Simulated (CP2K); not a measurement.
**SnH4 (SMILES [H][Sn]([H])([H])[H]) at GFN2-xTB**

Aim: the energy change on altering one bond length of SnH4 at GFN2-xTB, from 2 runs. Input form: an ASE script.

Program for the calculation: CP2K 2026.2.

3 further runs of the same task are left out: 1 that didn't finish, 2 set aside as unsound or not needed.

## Step 1: Starting point

SnH4 has 5 atoms, charge 0, and is taken as a singlet. As SMILES, `[H][Sn]([H])([H])[H]`. The shape comes from GFN2-xTB, which is rough for such elements, and wasn't checked as a minimum.

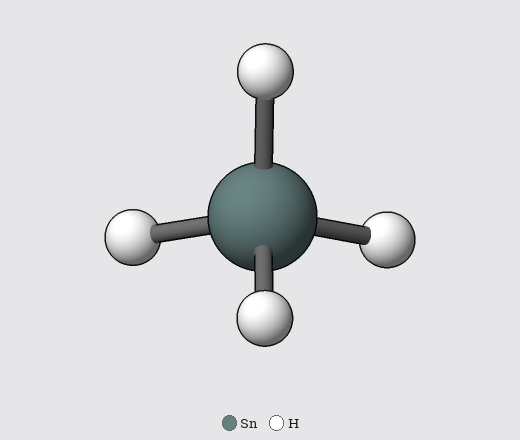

The structure, seen from a chosen angle (tin teal, hydrogen white).

## Step 2: Energy and forces at GFN2-xTB

Input file molecule.xyz:

```xyz
5

Sn    -0.000990    -0.000230    -0.000480
H      0.011990    -0.018470     1.638220
H      1.540690     0.010760    -0.554870
H     -0.779740     1.342080    -0.527140
H     -0.771950    -1.334140    -0.555740
```

Input file cp2k_ase.py:

```python
import numpy as np
from ase.io import read
from ase.calculators.cp2k import CP2K

atoms = read("molecule.xyz")
atoms.set_cell([18.3, 18.7, 18.2])
atoms.center()
template = """
&FORCE_EVAL
   METHOD Quickstep
   &DFT
      CHARGE 0
      MULTIPLICITY 1
      &QS
         METHOD XTB
         EPS_DEFAULT 1.0E-10
         &XTB
            GFN_TYPE TBLITE
            &TBLITE
               METHOD GFN2
            &END TBLITE
            CHECK_ATOMIC_CHARGES F
         &END XTB
      &END QS
      &POISSON
         PERIODIC NONE
         POISSON_SOLVER ANALYTIC
      &END POISSON
      &SCF
         SCF_GUESS ATOMIC
         EPS_SCF 1.0E-07
         MAX_SCF 150
         ADDED_MOS 8
         &DIAGONALIZATION
            ALGORITHM STANDARD
         &END DIAGONALIZATION
         &MIXING
            METHOD DIRECT_P_MIXING
            ALPHA 0.4
         &END MIXING
      &END SCF
      &PRINT
         &MOMENTS
            PERIODIC F
            REFERENCE COM
            MAX_MOMENT 1
         &END MOMENTS
         &MO ON
            ENERGIES T
            OCCUPATION_NUMBERS T
            NDIGITS 6
            &EACH
               QS_SCF 0
            &END EACH
            ADD_LAST NUMERIC
         &END MO
         &HIRSHFELD OFF
         &END HIRSHFELD
      &END PRINT
   &END DFT
   &SUBSYS
   &END SUBSYS
&END FORCE_EVAL
"""
cp2k = CP2K(command="cp2k.psmp -s", label="run", inp=template, basis_set=None, basis_set_file=None, potential_file=None, pseudo_potential=None, xc=None, cutoff=None, max_scf=None, charge=None, uks=False,
            force_eval_method=None, print_level="LOW", poisson_solver=None, stress_tensor=False)
atoms.calc = cp2k
e = atoms.get_potential_energy()
f = atoms.get_forces()
print(f"energy = {e:.6f} eV")
print("forces (eV/angstrom):")
for s, v in zip(atoms.get_chemical_symbols(), f):
    print(f"{s:2s} {v[0]:10.5f} {v[1]:10.5f} {v[2]:10.5f}")
```

Command:

```console
$ OMP_NUM_THREADS=1 python cp2k_ase.py
```

Output:

```text
energy = -111.715061 eV
forces (eV/angstrom):
Sn    0.00800    0.01189    0.00991
H    -0.00421    0.00086   -0.00411
H     0.00177   -0.00064   -0.00397
H     0.00033   -0.00435    0.00220
H    -0.00589   -0.00777   -0.00404
```

run.out:

```text
CP2K| version string:                                       CP2K version 2026.2
 CP2K| Input file name                                                   run.inp

 GLOBAL| Basis set file name                                           BASIS_SET
 GLOBAL| Potential file name                                           POTENTIAL
 GLOBAL| Coordinate file name                                      __STD_INPUT__
 GLOBAL| Method name                                                        CP2K
 GLOBAL| Project name                                                        run
 GLOBAL| Run type                                                   ENERGY_FORCE
 GLOBAL| FFT library                                                       FFTW3
 GLOBAL| Diagonalization library                                       ScaLAPACK
 GLOBAL| Global print level                                                  LOW
 GLOBAL| Total number of message passing processes                             1
 GLOBAL| Number of threads for this process                                    1
 GLOBAL| CPU model name                                                  UNKNOWN

 GENERATE|  Preliminary Number of Bonds generated:                             0
 GENERATE|  Achieved consistency in connectivity generation.

 *** WARNING in qs_kind_types.F:2330 :: Information provided in the input ***
 *** file regarding BASIS for KIND <Sn> will be ignored!                  ***

 *** WARNING in qs_kind_types.F:2330 :: Information provided in the input ***
 *** file regarding BASIS for KIND <H> will be ignored!                   ***

                  #####   #####        #     #   #     #       #
                 #     # #     #      #    ##### #     #   # #####  ####
                 #     # #           #       #   ###   #       #   #    #
                 #     #  #####     #        #   #  #  #   #   #   ######
                 #   # #       #   #         #   #   # #   #   #   #
                 #    #  #     #  #          #   #  #  # # #   #    #   #
                  #### #  #####  #           #   ###   ##  #   #     ###

                                   GFN2-xTB
                                 Version 0.0

 TOTAL NUMBERS AND MAXIMUM NUMBERS

  Total number of            - Atomic kinds:                                   2
                             - Atoms:                                          5
                             - Shell sets:                                     7
                             - Shells:                                         7
                             - Primitive Cartesian functions:                 23
                             - Cartesian basis functions:                     14
                             - Spherical basis functions:                     13

  Maximum angular momentum of the orbital basis functions:                     2

 SCF PARAMETERS         Density guess:                                    ATOMIC
                        --------------------------------------------------------
                        max_scf:                                             150
                        max_scf_history:                                       0
                        max_diis:                                              4
                        --------------------------------------------------------
                        eps_scf:                                        1.00E-07
                        eps_scf_history:                                0.00E+00
                        eps_diis:                                       1.00E-01
                        eps_eigval:                                     1.00E-05
                        --------------------------------------------------------
                        level_shift [a.u.]:                             0.000000
                        added MOs                                         9    0
                        --------------------------------------------------------
                        Mixing method:                           DIRECT_P_MIXING
                        --------------------------------------------------------
                        Smear method:                                FERMI_DIRAC
                        Electronic temperature [K]:                        300.0
                        Electronic temperature [a.u.]:                  9.50E-04
                        Accuracy threshold:                             1.00E-06
                        --------------------------------------------------------
                        No outer SCF

 Extrapolation method: initial_guess

 Number of electrons:                                                          8
 Number of occupied orbitals:                                                  4
 Number of molecular orbitals:                                                13

 Number of orbital functions:                                                 13
 Number of independent orbital functions:                                     13

 SCF WAVEFUNCTION OPTIMIZATION

  Step     Update method      Time    Convergence         Total energy    Change
  ------------------------------------------------------------------------------
     1 TBLite/Diag 0.40E+00    0.0     0.21154343        -4.0785489162 -4.08E+00
     2 TBLite/Diag 0.40E+00    0.0     0.20996666        -4.1020735698 -2.35E-02
     3 TBLite/Diag 0.40E+00    0.0     0.06003645        -4.1054408485 -3.37E-03
     4 TBLite/Diag 0.40E+00    0.0     0.00492469        -4.1054519817 -1.11E-05
     5 TBLite/Diag 0.40E+00    0.0     0.00062678        -4.1054530894 -1.11E-06
     6 TBLite/Diag 0.40E+00    0.0     0.00010452        -4.1054531324 -4.31E-08
     7 TBLite/Diag 0.40E+00    0.0     0.00005153        -4.1054531406 -8.20E-09
     8 TBLite/Diag 0.40E+00    0.0     0.00001260        -4.1054531409 -2.68E-10
     9 TBLite/Diag 0.40E+00    0.0     0.00000026        -4.1054531409 -2.40E-14
    10 TBLite/Diag 0.40E+00    0.0     0.00000002        -4.1054531409  3.55E-15

  *** SCF run converged in    10 steps ***

  Core Hamiltonian energy:                                     -4.12528254371029
  Repulsive potential energy:                                   0.01995078009073
  Electrostatic energy:                                         0.00115729679080
  Self-consistent dispersion energy:                           -0.00127877583641
  Non-self consistent dispersion energy:                        0.00000010176952
  Correction for halogen bonding:                               0.00000000000000
  Electronic entropic energy:                                  -0.00000000000000
  Fermi energy:                                                -0.17433015595562

  Total energy:                                                -4.10545314089566
  Total energy (extrapolated to T->0):                         -4.10545314089566

 TB_DIPOLE| Dipole type                                             non-periodic
 TB_DIPOLE| Ref. Point [Bohr]      16.57020655      17.66102034      16.17284246
 TB_DIPOLE| Moment [a.u.]          -0.00150687      -0.00077379      -0.00098451
 TB_DIPOLE| Moment [Debye]         -0.00383008      -0.00196679      -0.00250238
 TB_DIPOLE| Derivative [a.u.]       0.00000000       0.00000000       0.00000000

 MO| EIGENVALUES AND OCCUPATION NUMBERS
 MO|
 MO|  Index      Eigenvalue [a.u.]        Eigenvalue [eV]             Occupation
 MO|      1              -0.746841             -20.322580               2.000000
 MO|      2              -0.447604             -12.179914               2.000000
 MO|      3              -0.447522             -12.177699               2.000000
 MO|      4              -0.447375             -12.173691               2.000000
 MO|      5              -0.139881              -3.806362               0.000000
 MO|      6              -0.139648              -3.800024               0.000000
 MO|      7              -0.139544              -3.797189               0.000000
 MO|      8              -0.098048              -2.668034               0.000000
 MO|      9              -0.069549              -1.892535               0.000000
 MO|     10              -0.069534              -1.892109               0.000000
 MO|     11               0.619249              16.850628               0.000000
 MO|     12               0.619991              16.870804               0.000000
 MO|     13               0.620654              16.888857               0.000000
 MO| Sum:                                                               8.000000
 MO| E(Fermi):           -0.174330 a.u.         -4.743765 eV
 MO| Band gap:            0.307494 a.u.          8.367330 eV

 ENERGY| Total FORCE_EVAL ( QS ) energy [hartree]             -4.105453140895659

 -------------------------------------------------------------------------------
 -                                                                             -
 -                                T I M I N G                                  -
 -                                                                             -
 -------------------------------------------------------------------------------
 SUBROUTINE                       CALLS  ASD         SELF TIME        TOTAL TIME
                                MAXIMUM       AVERAGE  MAXIMUM  AVERAGE  MAXIMUM
 CP2K                                 1  1.0    0.030    0.030    0.052    0.052
 qs_forces                            1  2.0    0.000    0.000    0.013    0.013
 qs_energies                          1  3.0    0.000    0.000    0.012    0.012
 scf_env_do_scf                       1  4.0    0.000    0.000    0.009    0.009
 scf_env_do_scf_inner_loop           10  5.0    0.001    0.001    0.009    0.009
 qs_scf_new_mos                      10  6.0    0.000    0.000    0.007    0.007
 read_input                           1  2.0    0.003    0.003    0.005    0.005
 cp_dbcsr_plus_fm_fm_t               12  7.8    0.000    0.000    0.005    0.005
 calculate_dm_sparse                 11  7.0    0.000    0.000    0.004    0.004
 dbcsr_multiply_generic              12  8.8    0.000    0.000    0.004    0.004
 qs_init_subsys                       1  2.0    0.001    0.001    0.002    0.002
 make_m2s                            24  9.8    0.000    0.000    0.002    0.002
 section_vals_parse                  21  6.0    0.000    0.000    0.002    0.002
 copy_dbcsr_to_fm                    21  7.3    0.000    0.000    0.002    0.002
 dbcsr_complete_redistribute         45  9.1    0.001    0.001    0.001    0.001
 -------------------------------------------------------------------------------

 -------------------------------------------------------------------------------
```

It took 0.66 s on 1 thread of Arm Neoverse V2, shared host.

(Continued in part 2 of 2.)
